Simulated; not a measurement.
## Electronic structure of C3H7ClZn in real space

Input file:

```
crystal:
  periodic: [false, false, false]
  atoms:
    - {symbol: C, position_ang: [-1.222720, -0.497317, 0.477655]}
    - {symbol: C, position_ang: [0.077534, 0.282304, 0.310841]}
    - {symbol: C, position_ang: [1.254483, -0.651782, 0.048927]}
    - {symbol: Zn, position_ang: [-0.071995, 1.671472, -1.054778]}
    - {symbol: Cl, position_ang: [-0.233527, 3.174543, -2.532727]}
    - {symbol: H, position_ang: [-2.068630, 0.146136, 0.731908]}
    - {symbol: H, position_ang: [-1.488408, -1.046310, -0.430448]}
    - {symbol: H, position_ang: [-1.123797, -1.239618, 1.280076]}
    - {symbol: H, position_ang: [0.272631, 0.829029, 1.241154]}
    - {symbol: H, position_ang: [2.207745, -0.120500, -0.008288]}
    - {symbol: H, position_ang: [1.132468, -1.209777, -0.884020]}
    - {symbol: H, position_ang: [1.341215, -1.393279, 0.853497]}
basis:
  gaussian: {orbitals: def2-TZVPP}
hamiltonian: {xc: pbe0, dispersion: d4}
output: {orbitals: {seedname: orbitals}}
```

Run with:

```sh
dft run in.yaml --threads 4 --pin off --events-out ev --progress --plain --max-ram 11315MiB
```

Geometry: PBE0-D4/def2-TZVP.

Theory: RKS PBE0-D4/def2-TZVPP.

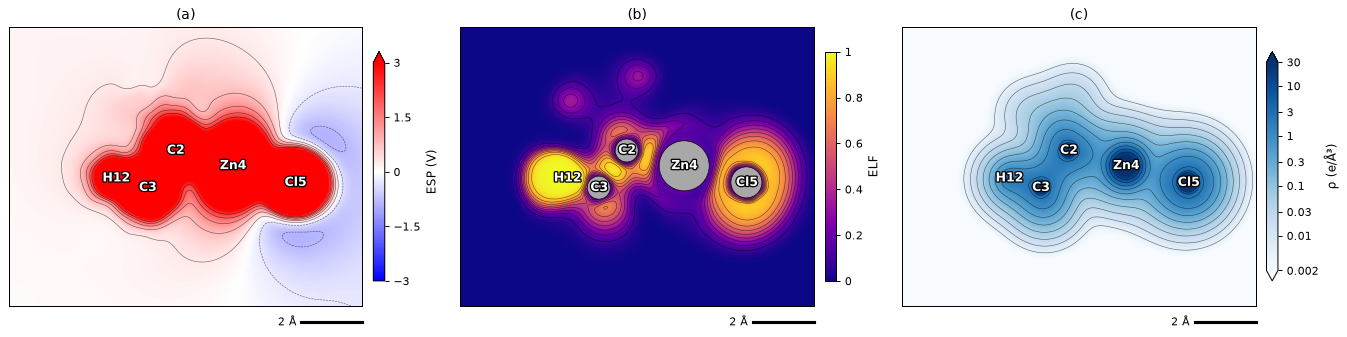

Figure 1. (a) molecular electrostatic potential; (b) electron localisation function; (c) electron density on the plane of atoms C3, C2 and Zn4. Grey discs cover the atomic cores in the ELF map.

### Read the bonding off the picture.

The section cuts through C, Zn, Cl and H sites.
C–C (1.53 Å): ρ is about 1.6 e/Å³ halfway; the ELF peaks at about 0.95 between the atoms: a shared electron pair.
C–Zn (1.95 Å): the density is about 0.78 e/Å³ at the midpoint; the ELF peaks at about 0.90 in the valence shell of C, 0.7 Å from its nucleus, and is about 0.45 at the midpoint.
Zn–Cl (2.11 Å): the density is about 0.72 e/Å³ at the midpoint; the ELF peaks at about 0.85 in the valence shell of Cl, 0.8 Å from its nucleus, and is about 0.50 at the midpoint.
C–H (1.10 Å): ρ at the midpoint is about 2 e/Å³; the ELF climbs to about 1 towards the hydrogen, as it does in any bond to H (an ordinary covalent bond to hydrogen).
The ELF also peaks beside Cl5, away from the bonds: lone-pair regions.
In this plane, outside the dense part of the molecule, the potential is most negative (−0.9 V) near Cl5.

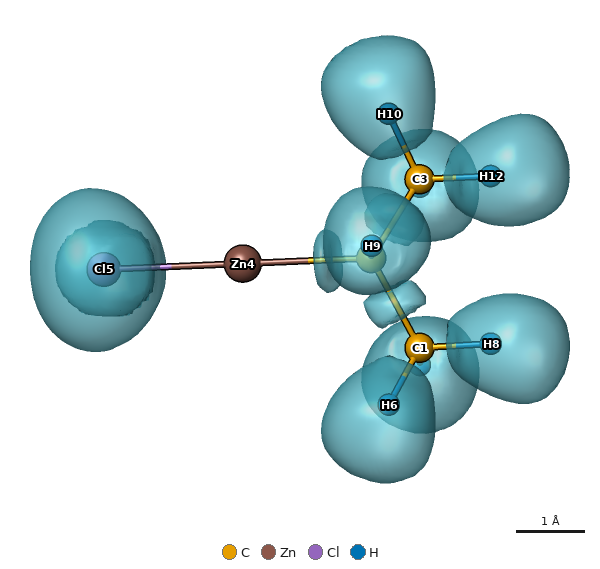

Figure 2. Isosurface of the electron localisation function at 0.8 (cyan), seen at a tilt. Only the valence region is drawn (cores and ρ < 0.01 e/Å³ removed).

### Describe the localisation domains.

The ELF exceeds this value in two regions between bonded C–C atoms (shared pairs), seven regions around hydrogen nuclei, one lobe of the valence shell of C pointing towards Zn (polar bonds) and one region wrapped around Cl (its valence shell).

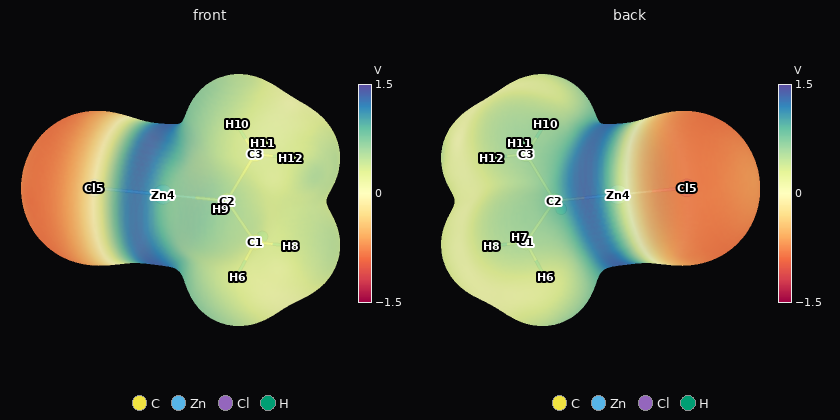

Figure 3. The electrostatic potential painted on the density surface at 0.001 e/bohr³, seen from the front and from behind; the colour scale runs from red (negative) to blue (positive).

### Which sites attract a positive test charge, and which a negative one?

A positive charge is drawn to the negative regions and a negative charge to the positive ones. The most negative region (about −0.8 V) lies over Cl5, the most positive (about +1.3 V) over Zn4.

The PBE0-D4/def2-TZVPP single point behind this (12 atoms in its input) needed 3.6 s of wall time on 4 threads of Intel Xeon Platinum 8488C. The host was shared with other jobs. The program was a development build.
